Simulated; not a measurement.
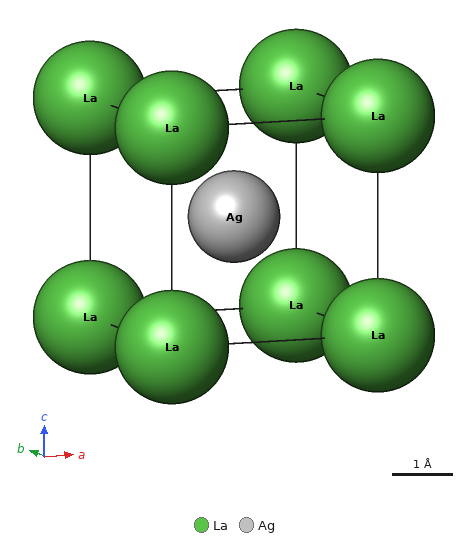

Fig. 1: The structure as given in the input (spheres-only view of the cell of the calculation, seen slightly off an axis).

**LaAg: phonon calculation (part 1 of 2)**

The run: phonon calculation of LaAg (Pm-3m, 2 atoms in the cell). Method and program: DFT PBEsol, scalar-relativistic, plane waves, PAW.

The run did not end well. It belongs to a series of runs on one base structure; here: electron-phonon coupling, resistivity and closed forms of Tc.

Input file:
```yaml
crystal:
  lattice:
    - [3.7545853503, 0.0, 0.0]
    - [0.0, 3.7545853503, 0.0]
    - [0.0, 0.0, 3.7545853503]
  atoms:
    - { symbol: La, position: [0.0, 0.0, 0.0] }
    - { symbol: Ag, position: [0.5, 0.5, 0.5] }
basis:
  ecutwfc: 420
  ecutrho_ratio: 4
kpoints:
  mp_grid: { grid: [10, 10, 10] }
hamiltonian:
  xc: pbesol
scf:
  occupations: { method: methfessel_paxton, width: 0.2 }
output: {}
phonons:
  supercell: [2, 2, 2]
  qpath:
    path:
      - [[0.0, 0.0, 0.0], [0.0, 0.5, 0.0], [0.5, 0.5, 0.0], [0.0, 0.0, 0.0], [0.5, 0.5, 0.5], [0.0, 0.5, 0.0]]
      - [[0.5, 0.5, 0.5], [0.5, 0.5, 0.0]]
    npoints: 6
  electrical_resistivity: { mesh: [20, 20, 20], temperatures: [50, 100, 200, 300, 500] }
  superconductivity: { mesh: [20, 20, 20], eliashberg_equations: false }
```

Run on 8 threads of Intel Xeon @ 2.50GHz (Skylake/Cascade Lake), 189 GiB of memory available, shared host.

Run as:
```bash
dft run input.yaml --threads 8 --pin off --max-ram 15360MiB --backend cpu --events-out ev --progress --plain --runs-dir out
```

Log:
```
Engine: dft, x86_64-unknown-linux-gnu
Pseudopotentials: kind: paw
Pseudopotential: La, paw, valence charge 11, recommended cutoff 420 eV (normal), La.paw
Pseudopotential: Ag, paw, valence charge 19, recommended cutoff 420 eV (normal), Ag.paw
Functional definition: PBEsol
  exchange = pbesol_x
  correlation = pbesol_c
Crystal: 16 atoms, lattice volume = 423.424 Å³
Basis set: ecut = 420 eV, 8289 PW (Γ), exchange–correlation on 108×108×108 points (8 copies of the dense FFT grid, shifted against one another)
Bands: 152, of which v1, the nominal top of the filled ones, is band 120 counted from 1 (119 counted from 0)
Symmetry: 384 space group operations
k-points: 10 of 125
Non-local potential: La, projectors of the file, l = 0: 3, l = 1: 2, l = 2: 2, l = 3: 3
Non-local potential: Ag, projectors of the file, l = 0: 3, l = 1: 2, l = 2: 2, l = 3: 1
PAW form: soft (Blöchl's): semilocal exchange-correlation on the pseudo side does not see the compensation charge
PAW frozen core: La, regenerated for the run's functional, and the local potential with it (the file was generated under x = pbe(κ = 0.804, μ = 0.2195149727645171), c = pbe(β = 0.06672455060314922))
PAW frozen core: Ag, regenerated for the run's functional, and the local potential with it (the file was generated under x = pbe(κ = 0.804, μ = 0.2195149727645171), c = pbe(β = 0.06672455060314922))
PAW one-centre angular grid: La, 590 points (default); XC on 64 Gauss nodes
PAW one-centre angular grid: Ag, 590 points (default); XC on 64 Gauss nodes
Initial density: handed on by an earlier stage of this run
Initial wavefunctions: those handed on with the density
Functional: x = pbesol(κ = 0.804, μ = 0.12345679012345678), c = pbesol(β = 0.046)
SCF iter   1: F=—  HF=-109471.704362 eV  |F-HF|=—  |Δ(HF+E_count)|=         —  Δρ=4.01e-8  dr2=4.84e-12  ethr=1.00e-12  ⟨swp⟩=3.0  Hψ=3892  notcnv=0
preconditioner: auto → Kerker (q_TF=auto, 2.482 Å⁻¹)  [metal: Δε(μ)=0.031 eV  Ē_g=8.909 eV  σ=0.200 eV  W_gap=0.13  n_scr=92 (ndim 8)  ℏωp=22.8 eV  f_vac=0.000  D(μ)=21.03/eV (n_scr^D=178)]
SCF iter   2: F=-109471.704362 eV  HF=-109471.704362 eV  |F-HF|=4.37e-11  |Δ(HF+E_count)|=  2.91e-11  S|Δr|=    0.00e0  Δρ=1.39e-8  dr2=4.63e-13  ethr=1.00e-12  ⟨swp⟩=3.0  Hψ=3917  notcnv=0
SCF 1 converged in 2 iterations: F = -109471.704362 eV  dr2 = 4.63e-13
  greatest PAW one-centre occupation: 1.001 electrons in one spin orbital (limit 2), on the Ag atom at site 15 (counted from 0), in its partial waves of l = 0
Crystal: 2 atoms, lattice volume = 52.928 Å³
Basis set: ecut = 420 eV, 1021 PW (Γ), exchange–correlation on 54×54×54 points (8 copies of the dense FFT grid, shifted against one another)
Bands: 19, of which v1, the nominal top of the filled ones, is band 15 counted from 1 (14 counted from 0)
Symmetry: 48 space group operations
k-points: 56 of 1000
Initial density: read from a saved state, or passed on in memory by an earlier SCF of this step, an earlier step, the calling program or the single point that the run made first
Initial wavefunctions: pseudopotential atomic-orbital guess
iter 1 solved again at ethr=1.12e-8 eV; its pass at ethr=3.10e-3 eV (dr2=3.36e-6 eV) is discarded
SCF iter   1: F=—  HF=-13683.963051 eV  |F-HF|=—  |Δ(HF+E_count)|=         —  Δρ=3.10e-7  dr2=8.25e-12  ethr=1.12e-8  ⟨swp⟩=4.2  Hψ=8246  notcnv=0
eigensolver tolerance schedule: the retry pair's looser diagonalisation over-reported the residual by 407498.45 of it (diagonalisation noise at an unbounded share of the residual, at the tolerance the schedule requests for it); recorded, not acted on — ethr = c·dr2/N_el stays at c = 1.0e-1
preconditioner: auto → Kerker (q_TF=auto, 2.482 Å⁻¹)  [metal: Δε(μ)=0.031 eV  Ē_g=8.910 eV  σ=0.200 eV  W_gap=0.13  n_scr=18 (ndim 8)  ℏωp=22.8 eV  f_vac=0.000  D(μ)=2.63/eV (n_scr^D=26)]
SCF iter   2: F=-13683.963045 eV  HF=-13683.963045 eV  |F-HF|=3.64e-12  |Δ(HF+E_count)|=   5.30e-6  S|Δr|=    0.00e0  Δρ=1.46e-7  dr2=2.19e-12  ethr=1.00e-12  ⟨swp⟩=5.2  Hψ=3563  notcnv=0
SCF 2 converged in 2 iterations: F = -13683.963045 eV  dr2 = 2.19e-12
  greatest PAW one-centre occupation: 1.001 electrons in one spin orbital (limit 2), on the Ag atom at site 1 (counted from 0), in its partial waves of l = 0
phonons: the bands overlap, so this run is a metal and interpolates without the dipole-dipole term. If the crystal is really an insulator or semiconductor, its LO-TO splitting is missing
Symmetry: 8 space group operations
k-points: 18 of 125 (time reversal used)
iter 1 solved again at ethr=1.49e-8 eV; its pass at ethr=3.10e-3 eV (dr2=3.58e-5 eV) is discarded
SCF iter   1: F=—  HF=-109471.705407 eV  |F-HF|=—  |Δ(HF+E_count)|=         —  Δρ=4.86e-5  dr2=4.85e-5  ethr=1.49e-8  ⟨swp⟩=2.8  Hψ=9886  notcnv=0  defer=16
SCF iter   2: F=—  HF=-109471.705347 eV  |F-HF|=—  |Δ(HF+E_count)|=   6.03e-5  S|Δr|=    0.00e0  Δρ=2.87e-5  dr2=2.01e-5  ethr=1.49e-8  ⟨swp⟩=1.9  Hψ=2619  notcnv=0  defer=16
SCF iter   3: F=—  HF=-109471.704353 eV  |F-HF|=—  |Δ(HF+E_count)|=   9.94e-4  S|Δr|=    0.00e0  Δρ=5.44e-6  dr2=3.46e-7  ethr=8.39e-9  ⟨swp⟩=2.4  Hψ=3762  notcnv=0  defer=16
SCF iter   4: F=—  HF=-109471.704353 eV  |F-HF|=—  |Δ(HF+E_count)|=   8.82e-8  S|Δr|=    0.00e0  Δρ=2.56e-6  dr2=3.17e-8  ethr=1.44e-10  ⟨swp⟩=2.6  Hψ=4105  notcnv=0  defer=16
SCF iter   5: F=—  HF=-109471.704353 eV  |F-HF|=—  |Δ(HF+E_count)|=   3.99e-9  S|Δr|=    0.00e0  Δρ=1.10e-6  dr2=4.47e-9  ethr=1.32e-11  ⟨swp⟩=2.2  Hψ=4625  notcnv=0  defer=16
SCF iter   6: F=—  HF=-109471.704353 eV  |F-HF|=—  |Δ(HF+E_count)|=  4.37e-10  S|Δr|=    0.00e0  Δρ=2.77e-7  dr2=3.96e-10  ethr=1.86e-12  ⟨swp⟩=2.1  Hψ=4472  notcnv=0  defer=16
SCF iter   7: F=—  HF=-109471.704353 eV  |F-HF|=—  |Δ(HF+E_count)|=  5.82e-11  S|Δr|=    0.00e0  Δρ=1.46e-7  dr2=9.15e-11  ethr=1.00e-12  ⟨swp⟩=1.2  Hψ=2525  notcnv=0  defer=16
SCF iter   8: F=-109471.704353 eV  HF=-109471.704353 eV  |F-HF|=1.46e-11  |Δ(HF+E_count)|=  2.91e-11  S|Δr|=    0.00e0  Δρ=2.89e-8  dr2=5.28e-12  ethr=1.00e-12  ⟨swp⟩=6.1  Hψ=15889  notcnv=0
SCF 3 converged in 8 iterations: F = -109471.704353 eV  dr2 = 5.28e-12
  greatest PAW one-centre occupation: 1.001 electrons in one spin orbital (limit 2), on the Ag atom at site 7 (counted from 0), in its partial waves of l = 0
iter 1 solved again at ethr=9.75e-8 eV; its pass at ethr=3.10e-3 eV (dr2=2.34e-4 eV) is discarded
SCF iter   1: F=—  HF=-109471.705418 eV  |F-HF|=—  |Δ(HF+E_count)|=         —  Δρ=8.59e-5  dr2=3.73e-5  ethr=9.75e-8  ⟨swp⟩=2.4  Hψ=9649  notcnv=0  defer=16
SCF iter   2: F=—  HF=-109471.705361 eV  |F-HF|=—  |Δ(HF+E_count)|=   5.66e-5  S|Δr|=    0.00e0  Δρ=4.66e-5  dr2=9.44e-6  ethr=1.55e-8  ⟨swp⟩=2.0  Hψ=4499  notcnv=0  defer=16
SCF iter   3: F=—  HF=-109471.704357 eV  |F-HF|=—  |Δ(HF+E_count)|=   1.00e-3  S|Δr|=    0.00e0  Δρ=9.04e-6  dr2=2.18e-7  ethr=3.94e-9  ⟨swp⟩=2.1  Hψ=4413  notcnv=0  defer=16
SCF iter   4: F=—  HF=-109471.704357 eV  |F-HF|=—  |Δ(HF+E_count)|=   1.07e-8  S|Δr|=    0.00e0  Δρ=2.07e-6  dr2=2.78e-8  ethr=9.07e-11  ⟨swp⟩=2.1  Hψ=4380  notcnv=0  defer=16
SCF iter   5: F=—  HF=-109471.704357 eV  |F-HF|=—  |Δ(HF+E_count)|=   4.58e-9  S|Δr|=    0.00e0  Δρ=8.20e-7  dr2=4.41e-9  ethr=1.16e-11  ⟨swp⟩=2.2  Hψ=4762  notcnv=0  defer=16
SCF iter   6: F=—  HF=-109471.704357 eV  |F-HF|=—  |Δ(HF+E_count)|=  5.09e-10  S|Δr|=    0.00e0  Δρ=4.13e-7  dr2=9.08e-10  ethr=1.84e-12  ⟨swp⟩=2.1  Hψ=4028  notcnv=0  defer=16
SCF iter   7: F=—  HF=-109471.704357 eV  |F-HF|=—  |Δ(HF+E_count)|=  2.18e-10  S|Δr|=    0.00e0  Δρ=8.12e-8  dr2=3.13e-11  ethr=1.00e-12  ⟨swp⟩=2.1  Hψ=3479  notcnv=0  defer=16
SCF iter   8: F=-109471.704357 eV  HF=-109471.704357 eV  |F-HF|=1.46e-11  |Δ(HF+E_count)|=    0.00e0  S|Δr|=    0.00e0  Δρ=2.52e-8  dr2=3.25e-12  ethr=1.00e-12  ⟨swp⟩=6.9  Hψ=14431  notcnv=0
SCF 4 converged in 8 iterations: F = -109471.704357 eV  dr2 = 3.25e-12
SCF converged after 2 iterations
Stability not checked: this state was not tested for a lower state beside it, because cold or Methfessel-Paxton smearing, or corrected tetrahedra, fill the levels in a way that the test cannot read (fill_not_monotonic; see scf.lower_state_search)
Free energy (F): -109471.704362 eV
Harris-Foulkes:  -109471.704362 eV  (|F-HF|=4.37e-11)
Internal energy: -109471.676431 eV  (E = F + TS)
E sigma→0 (E₀):  -109471.697379 eV
Entropy (-TS):   -0.027932 eV (-1.746 meV/atom)
Fermi energy:    13.420886 eV
Step filling:    the computed levels leave a gap of 0.0025 eV = 0.0 smearing widths at the electron count; against every level under it full and every level over it empty, smearing changes F+E_penalty+E_count by -11.879 meV and its σ→0 estimate by -4.896 meV
--- Per-component energies (eV) ---
  E_band       = -2702.167733
  E_kinetic    = 5757.079753
  E_local      = -26287.529085  (includes V_loc(G=0)·N_el)
  E_nonlocal   = 1422.413212
  E_hartree    = 11630.742432
  E_xc         = -2578.369652
  E_vxc        = -3055.433755  (∫ρ·V_xc dr)
  E_paw        = -73297.736007  (= ΣΔE_a)
  E_vpaw       = -3800.185022  (= ΣTr[D̂ρ^β])
  E_aug_tail   = 0.002296  (compensation charges beyond the density's cutoff)
  E_ewald      = -26122.217368
  E_core_change = 3.937988  (= ΣΔE_core)
  E_smearing   = -0.027932  (= −TS)
  E_closure    = 0.000000  (closes the sum)
  Σ components = -109471.704362   (vs F -109471.704362, Δ=0.00e0)
--- Forces (eV/Å), atoms counted from 1 ---
  atom   1  La     0.00000000    -0.00000000     0.00000000
  atom   2  Ag     0.00000000    -0.00000000    -0.00000000
  atom   3  La    -0.00000000    -0.00000000     0.00000000
  atom   4  Ag     0.00000000    -0.00000000     0.00000000
  atom   5  La     0.00000000    -0.00000000     0.00000000
  atom   6  Ag     0.00000000    -0.00000000     0.00000000
  atom   7  La     0.00000000    -0.00000000    -0.00000000
  atom   8  Ag    -0.00000000    -0.00000000     0.00000000
  atom   9  La    -0.00000000    -0.00000000    -0.00000000
  atom  10  Ag     0.00000000    -0.00000000     0.00000000
  atom  11  La     0.00000000    -0.00000000    -0.00000000
  atom  12  Ag     0.00000000    -0.00000000     0.00000000
  atom  13  La     0.00000000    -0.00000000    -0.00000000
  atom  14  Ag     0.00000000    -0.00000000     0.00000000
  atom  15  La     0.00000000    -0.00000000    -0.00000000
  atom  16  Ag     0.00000000    -0.00000000     0.00000000
  max |Σ_I F_I| component: 9.93e-28 eV/Å
--- Band table (eV; the first three rows and the last of 10) ---
```

Timing: the PBEsol phonon run behind this lasted 1.9 min of wall time on 8 threads of Intel Xeon at 2.5 GHz (Skylake/Cascade Lake). The machine was shared with other jobs. The program was a development build.
